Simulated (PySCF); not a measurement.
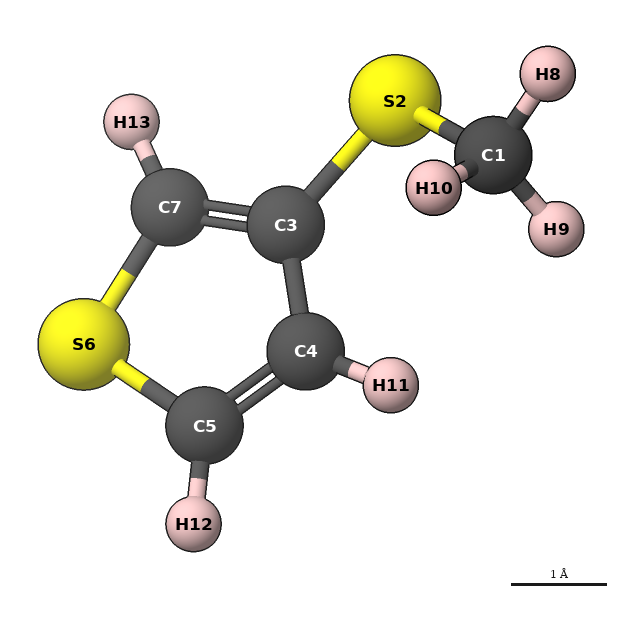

The view is orthographic, and the bar gives the scale. Geometry: an end point of a reaction path computed with GFN2-xTB.

Reconstruct the coordinates (Å) as seen: x to the right, y up, z towards the viewer, origin at the mean of the atomic positions.

```xyz
13
C5H6S2
C    1.81   1.07   1.00
S    0.77   1.65  -0.37
C   -0.39   0.33  -0.51
C   -0.18  -1.01  -0.10
C   -1.25  -1.80  -0.36
S   -2.53  -0.93  -1.11
C   -1.62   0.52  -1.07
H    2.39   1.93   1.32
H    2.48   0.29   0.66
H    1.18   0.73   1.81
H    0.73  -1.37   0.36
H   -1.37  -2.84  -0.15
H   -2.03   1.42  -1.47
```

Run time: the PBE0/pcSseg-1 NMR shielding run behind this (13 atoms in its input) needed 33 s on one thread of Arm Neoverse N1, with a peak memory of 0.79 GiB. The host was shared with other jobs, which can slow a run.
